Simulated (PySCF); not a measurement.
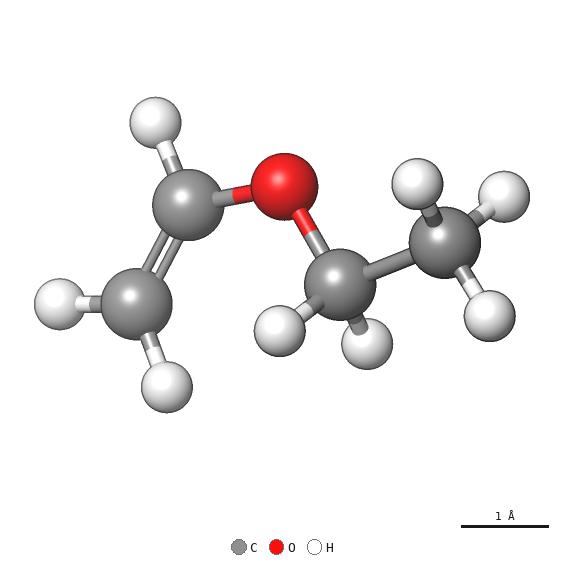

Ball-and-stick drawing of a structure.

The geometry was computed by an optimisation with GFN2-xTB. No frequency run is at hand to confirm it as a minimum.

What is the molecular formula?

Answer. C₄H₈O, 13 atoms: 4 carbon, 8 hydrogen and 1 oxygen.

Write the SMILES.

Answer. C=COCC

Describe its rings.

Answer. It has no ring.

The parts below concern this one geometry. Atoms keep their numbers from picture to picture.

**Geometry**

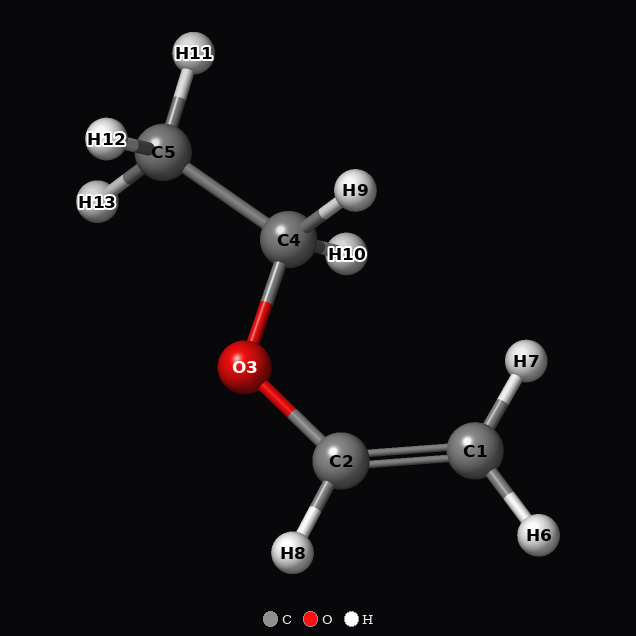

No frequency run is at hand to confirm it as a minimum.

Which atoms are bonded, and how long are the bonds?

```json
{"bond": "C1–C2", "length (Å)": "1.324", "order": "double"}
{"bond": "C1–H6", "length (Å)": "1.073", "order": "single"}
{"bond": "C1–H7", "length (Å)": "1.075", "order": "single"}
{"bond": "C2–O3", "length (Å)": "1.351", "order": "single"}
{"bond": "C2–H8", "length (Å)": "1.082", "order": "single"}
{"bond": "O3–C4", "length (Å)": "1.415", "order": "single"}
{"bond": "C4–C5", "length (Å)": "1.520", "order": "single"}
{"bond": "C4–H9", "length (Å)": "1.099", "order": "single"}
{"bond": "C4–H10", "length (Å)": "1.099", "order": "single"}
{"bond": "C5–H11", "length (Å)": "1.086", "order": "single"}
{"bond": "C5–H12", "length (Å)": "1.087", "order": "single"}
{"bond": "C5–H13", "length (Å)": "1.087", "order": "single"}
```

**Charges**

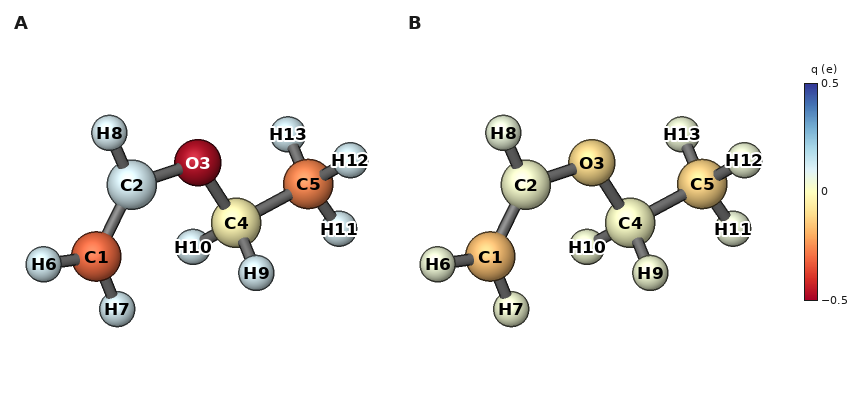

Atomic charges of one calculation by 2 schemes, on one colour scale. No frequency run is at hand to confirm it as a minimum. Computed with PBE0/pcSseg-1 (PySCF 2.14.0).

The schemes are Hirshfeld, Mulliken. Which panel shows which?

Answer. A Mulliken, B Hirshfeld.

List the charges (e), one line for each set of equivalent atoms.

```
    atom  Mulliken  Hirshfeld
      C1     −0.30      −0.16
      C2      0.12       0.03
      O3     −0.46      −0.11
      C4     −0.02       0.01
      C5     −0.26      −0.12
      H6      0.12       0.04
      H7      0.12       0.04
      H8      0.11       0.05
 H9, H10      0.11       0.04
     H11      0.11       0.05
H12, H13      0.12       0.04
```

**NMR shielding**

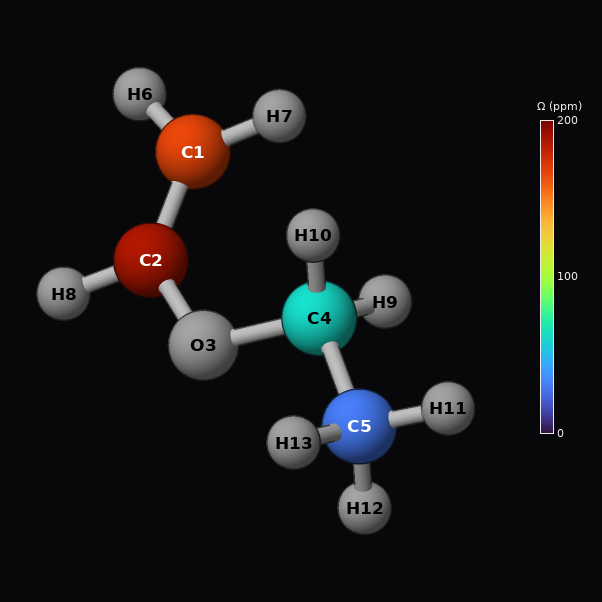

The C atoms are coloured by the span of their shielding tensor. No frequency run is at hand to confirm it as a minimum. Level of theory: GIAO PBE0/pcSseg-1 NMR shielding, non-relativistic, gas phase (PySCF 2.14.0). Principal shieldings σ11 ≤ σ22 ≤ σ33, span Ω = σ33 − σ11, skew κ = 3(σiso − σ22)/Ω.

Which C atom has the most anisotropic shielding?

Answer. C2, with a span of 187 ppm.

Give the shielding tensors of the C atoms.

```csv
atom,σ11,σ22,σ33,σiso,Ω,κ
C1,8.7,116.7,175.3,100.2,166.6,−0.30
C2,−82.7,58.1,104.7,26.7,187.4,−0.50
C4,101.4,103.5,162.4,122.5,61.0,0.93
C5,155.4,168.6,185.5,169.8,30.1,0.12
```

Shieldings and span in ppm.

**Dipole moment**

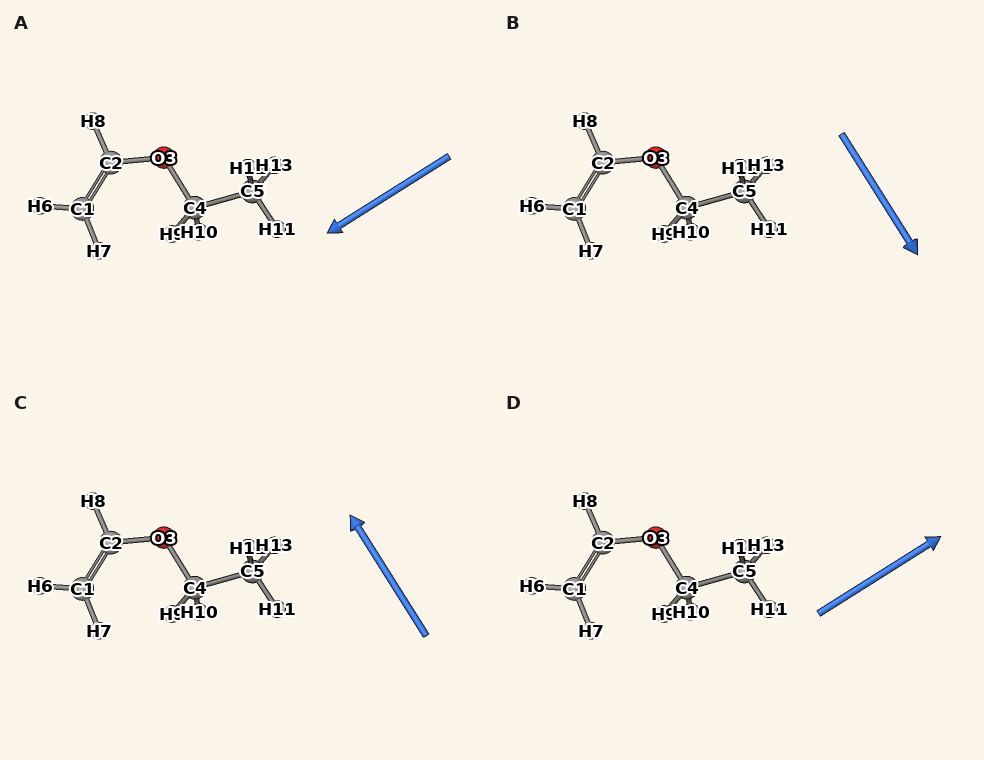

The same molecule four times, each with an arrow. No frequency run is at hand to confirm it as a minimum. Properties computed with PBE0/pcSseg-1, gas phase (PySCF 2.14.0).

Which arrow points along the dipole moment, from the negative to the positive end?

Answer. B. The dipole moment is 1.02 D; it points from the side of H8 to the side of H11 (the outermost atoms at the two ends).

**Quadrupole coupling**

No frequency run is at hand to confirm it as a minimum. Electric field gradients from the ground-state density, PBE0/pcSseg-1 (PySCF 2.14.0), non-relativistic apart from any core potentials.

Give the largest field-gradient component, the quadrupole coupling constant and the asymmetry for 17O at O3 (Q = −25.6 mb), 2H at H6 (Q = 2.86 mb), 2H at H7 (Q = 2.86 mb), 2H at H8 (Q = 2.86 mb), 2H at H9 (Q = 2.86 mb).

| atom | V_zz (a.u.) | e²qQ/h (MHz) | η |
| --- | --- | --- | --- |
| O3 | 1.824 | −10.97 | 0.65 |
| H6 | 0.348 | 0.234 | 0.09 |
| H7 | 0.346 | 0.233 | 0.09 |
| H8 | 0.319 | 0.214 | 0.09 |
| H9 | 0.282 | 0.190 | 0.07 |

Mulliken values depend strongly on the basis set and can even reverse the polarity of a bond.

Cost: the PBE0/pcSseg-1 NMR shielding run behind this (13 atoms in its input) took 7.7 s of wall time on one thread (processor not recorded).
